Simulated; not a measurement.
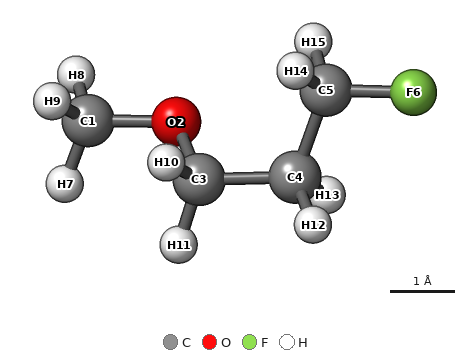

Fig. 1: The input geometry of run 1 (ball-and-stick view, seen at a tilt; atoms are numbered from 1 in the order of the input). Bond lengths as drawn: C–C 1.51 Å, C–F 1.39 Å, C–H 1.09 to 1.10 Å and C–O 1.40 Å.

# C$_{4}$H$_{9}$FO: one change and its effect

System: C$_{4}$H$_{9}$FO, SMILES COCCCF.
Method of run 1: RKS PBE0-D4/def2-TZVPP.

The geometry comes from this level: PBE0-D4/def2-TZVP. Text and figures count atoms from 1; the logs count them from 0 in places.

**Input file, run 1**
```yaml
crystal:
  periodic: [false, false, false]
  atoms:
    - {symbol: C, position_ang: [0.372771, -2.313702, 0.059768]}
    - {symbol: O, position_ang: [-0.296490, -1.084212, 0.066239]}
    - {symbol: C, position_ang: [0.436713, -0.070172, -0.571700]}
    - {symbol: C, position_ang: [-0.355379, 1.215527, -0.528302]}
    - {symbol: C, position_ang: [-0.603492, 1.683852, 0.884273]}
    - {symbol: F, position_ang: [-1.278424, 2.893590, 0.866652]}
    - {symbol: H, position_ang: [0.562889, -2.662837, -0.964911]}
    - {symbol: H, position_ang: [-0.262872, -3.038940, 0.567883]}
    - {symbol: H, position_ang: [1.335128, -2.252114, 0.587165]}
    - {symbol: H, position_ang: [1.411247, 0.060351, -0.072230]}
    - {symbol: H, position_ang: [0.644390, -0.349888, -1.615523]}
    - {symbol: H, position_ang: [0.195986, 1.989246, -1.070859]}
    - {symbol: H, position_ang: [-1.312446, 1.073100, -1.037693]}
    - {symbol: H, position_ang: [0.340079, 1.838507, 1.419310]}
    - {symbol: H, position_ang: [-1.211899, 0.966989, 1.439428]}
basis:
  gaussian: {orbitals: def2-TZVPP}
hamiltonian: {xc: pbe0, dispersion: d4}
output: {orbitals: {seedname: orbitals}}
```

Command:
```bash
dft run in.yaml --threads 8 --pin off --events-out ev --progress --plain --max-ram 18278MiB
```

Hardware: 8 threads of Arm Neoverse V2, 23 GiB of memory available, shared host.

**Output (run 1)**
```
Functional definition: PBE0
  parameter a = 0.25
  parameter kappa = 0.804
  parameter beta = 0.06672455060314922
  exchange = (1 - a)*pbe_x(kappa = kappa, mu = beta*pi^2/3) + a*exact_x
  correlation = pbe_c(beta = beta)
1558 factors; their error is unknown
mean field evaluation 1: about -9044.1463 eV, gradient 6.0e1 eV
mean field evaluation 2: about -9041.7706 eV, gradient 6.8e1 eV
mean field evaluation 4: about -9052.0092 eV, gradient 3.8e0 eV
mean field evaluation 8: about -9052.0349 eV, gradient 4.4e-2 eV
mean field evaluation 16: about -9052.0265 eV, gradient 1.2e-4 eV
mean field -9052.02645736 eV, -332.6558366242 hartree, gradient 3.1e-5 eV, S^2 0.000000; 0 other end points of the search recorded, 0 dependent functions left out
reference -9052.02649272 eV, -332.6558379235 hartree; 25, 25 occupied and 287, 287 virtual orbitals, 1558 factors
Total energy: -9052.23503229 eV, -332.6635016113 hartree
```

Run 2 used a changed input.

**The two runs side by side**

| quantity | run 1 | run 2 |
| --- | --- | --- |
| outcome | converged | converged |
| total energy (hartree) | −332.663502 | −332.278015 |
| HOMO (eV) | −7.65 | −7.52 |
| LUMO (eV) | 1.12 | 1.68 |
| basis functions | 312 | 129 |
| wall time (shared host) | 1.9 s | 0.8 s |

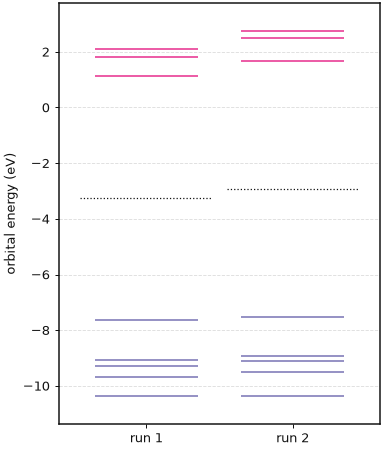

Fig. 2: The five highest filled and three lowest empty orbital energies of the two runs; the dotted lines part filled from empty levels. The HOMO–LUMO gap is 8.77 eV in run 1 and 9.20 eV in run 2.

What was changed in the input?

The change (lines with − go, lines with + come):
```diff
-  gaussian: {orbitals: def2-TZVPP}
+  gaussian: {orbitals: def2-SVP}
```

The total energy of run 2 is 241.9 kcal/mol higher, which measures the change of settings and not a stability. The HOMO goes from −7.65 to −7.52 eV. The LUMO goes from 1.12 to 1.68 eV. The basis functions go from 312 to 129.

**Output (run 2)**
```
Functional definition: PBE0
  parameter a = 0.25
  parameter kappa = 0.804
  parameter beta = 0.06672455060314922
  exchange = (1 - a)*pbe_x(kappa = kappa, mu = beta*pi^2/3) + a*exact_x
  correlation = pbe_c(beta = beta)
1445 factors; their error is unknown
mean field evaluation 1: about -9036.1814 eV, gradient 4.8e1 eV
mean field evaluation 2: about -9035.6997 eV, gradient 5.1e1 eV
mean field evaluation 4: about -9041.5375 eV, gradient 2.5e0 eV
mean field evaluation 8: about -9041.5494 eV, gradient 1.3e-1 eV
mean field evaluation 16: about -9041.5368 eV, gradient 3.0e-4 eV
mean field -9041.53682934 eV, -332.2703499044 hartree, gradient 4.7e-5 eV, S^2 0.000000; 0 other end points of the search recorded, 0 dependent functions left out
reference -9041.53685504 eV, -332.2703508490 hartree; 25, 25 occupied and 104, 104 virtual orbitals, 1445 factors
Total energy: -9041.74539461 eV, -332.2780145369 hartree
```
